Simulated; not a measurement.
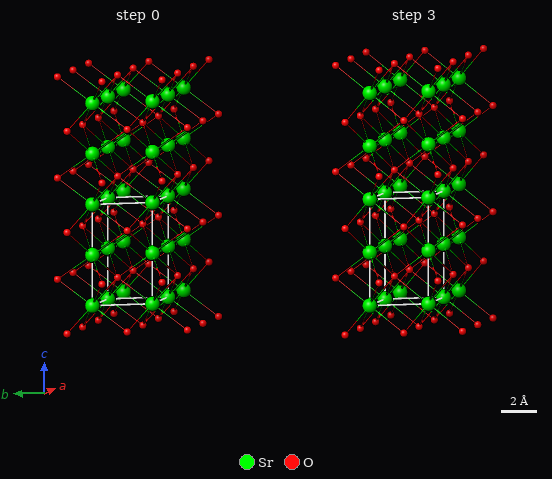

The structure of solid SrO (a generated structure, set up in P6_3/mmc) before (left) and after (right) a relaxation, at one scale.

A ball-and-stick model of the cell of the calculation, repeated 2 × 1 × 2 with one cell outlined, seen from a free direction.

Computed with DFT r2SCAN, scalar-relativistic, plane waves, PAW; settings changed.

Input
```yaml
crystal:
  lattice:
    - [3.6486256868, 0.0, 0.0]
    - [-1.8243128434, 3.1598025336, 0.0]
    - [0.0, 0.0, 5.9581186232]
  atoms:
    - { symbol: Sr, position: [0.0, 0.0, 0.0] }
    - { symbol: O, position: [0.3333333333, 0.6666666667, 0.25] }
    - { symbol: Sr, position: [0.0, 0.0, 0.5] }
    - { symbol: O, position: [0.6666666667, 0.3333333333, 0.75] }
basis:
  ecutwfc: 500
  precision: f64
kpoints:
  mp_grid: { grid: [6, 6, 6] }
hamiltonian:
  xc: r2scan
scf:
  occupations: { method: gaussian, width: 0.02 }
  eigensolver: { kind: davidson }
output:
  forces: true
  eigenvalues: true
  stress: true
relax:
  adjacent_minimum: "off"
  f_tol: 0.001
  max_steps: 45
  cell: { stress_tol: 0.05 }
  max_displacement: 0.05
```

Command:
```bash
dft run input.yaml --threads 1 --pin off --max-ram 2560MiB --backend cpu --events-out ev --progress --plain --runs-dir out
```

### Summarise the run.

After 2 accepted moves (3 points after the start) the energy has fallen by 36.2 meV per atom. All forces vanish by symmetry, so only the cell relaxes. Pressure: 0.50 GPa at the start and −0.01 GPa at the end. The SCF was repeated once at an unchanged geometry on a basis and grid sized afresh for the cell, which shifted the energy by less than 0.05 meV per atom at most. No atom moves by more than 0.005 Å relative to the cell. The drawn cell changes as follows: a = b 3.649 → 3.563 Å (−2.3 %), c 5.958 → 6.255 Å (+5.0 %); the volume changes by +0.1 %. Near-neighbour distances that change, for instance: Sr1–Sr3 2.979 → 3.128 Å, Sr1–Sr1 3.649 → 3.563 Å, O2–Sr3 2.580 → 2.584 Å. Bond angles that change, for instance: Sr1–O4–Sr3 70.5° → 74.5°, O2–Sr1–O4 90.0° → 92.8°, Sr1–O4–Sr1 90.0° → 87.2°. The space group stays P6_3/mmc (No. 194).

The run behind this (4 atoms in its input) took 12 s of wall time on one thread of Intel Xeon 6975P-C (Granite Rapids), with a peak memory of 0.55 GiB. The host was shared, and the program was a development build.
